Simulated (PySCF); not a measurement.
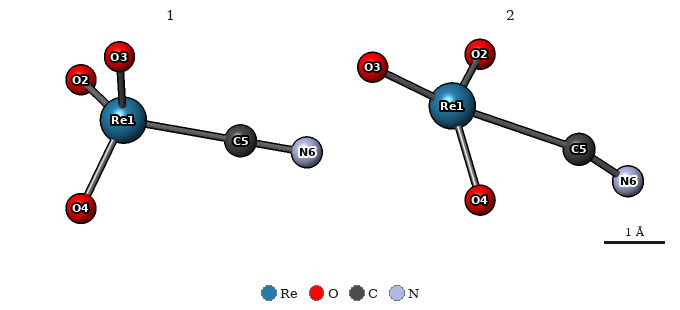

Two geometries of ReCNO3, drawn at one scale. One is the start of a relaxation, the other its converged end. Style: ball-and-stick. Shown from a free direction.

Method: RKS B3LYP, Re def2-SVP with ECP60, O def2-SVP, C def2-SVP, N def2-SVP; non-relativistic Hamiltonian with scalar-relativistic core potentials; density fitting (PySCF). Settings: symmetry kept (Cs).

> Which one is relaxed?

Structure 1 is the relaxed one. The start is a saddle point found before, displaced along its imaginary mode. After 24 geometry steps the energy has fallen by 4.732 eV. The largest force component goes from 2.7 to 0.022 eV/Å. O3 moves most after the best rigid fit: 1.50 Å. By element the largest moves are O 1.50 Å, N 0.84 Å, Re 0.43 Å, C 0.23 Å. Near-neighbour distances that change, for instance: Re1–C5 2.441 → 2.059 Å, Re1–O2 1.755 → 1.703 Å, C5–N6 1.191 → 1.164 Å. Bond angles that change, for instance: O3–Re1–C5 170.9° → 107.8°, O2–Re1–C5 67.0° → 107.7°, O2–Re1–O4 130.2° → 111.1°.

Time and hardware: the PySCF run behind this (6 atoms in its input) took 74 s (wall time) on 2 threads of Intel Xeon 6975P-C (Granite Rapids). The host was shared with other jobs, which can slow a run.
